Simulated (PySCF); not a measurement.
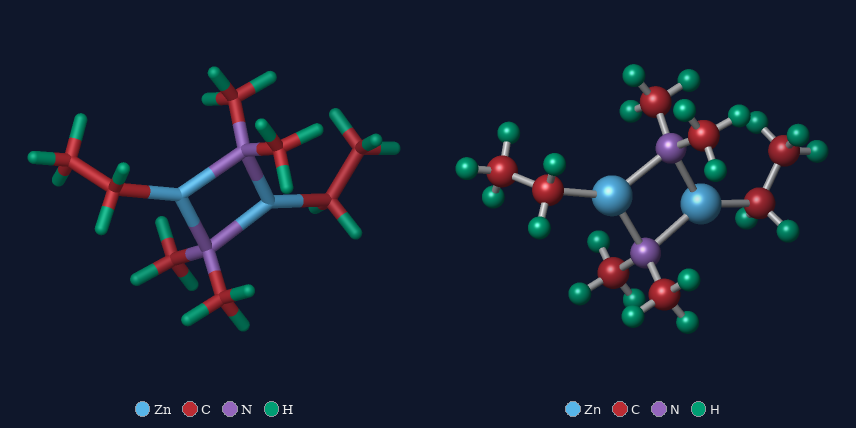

Source: calculation with PySCF.

Two views of one molecule.

**Give the formula.**

C₈H₂₂N₂Zn₂, 34 atoms: 8 carbon, 22 hydrogen, 2 nitrogen and 2 zinc.

**Count the bonded pairs by element.**

22 C–H, 4 C–N, 4 N–Zn, 2 C–Zn, 2 C–C. Sticks follow a distance rule.

Timing: the PBE0-D3(BJ)/def2-SVP geometry optimisation behind this took 11 min of wall time on 2 threads of Intel Xeon 6975P-C. Shared host.
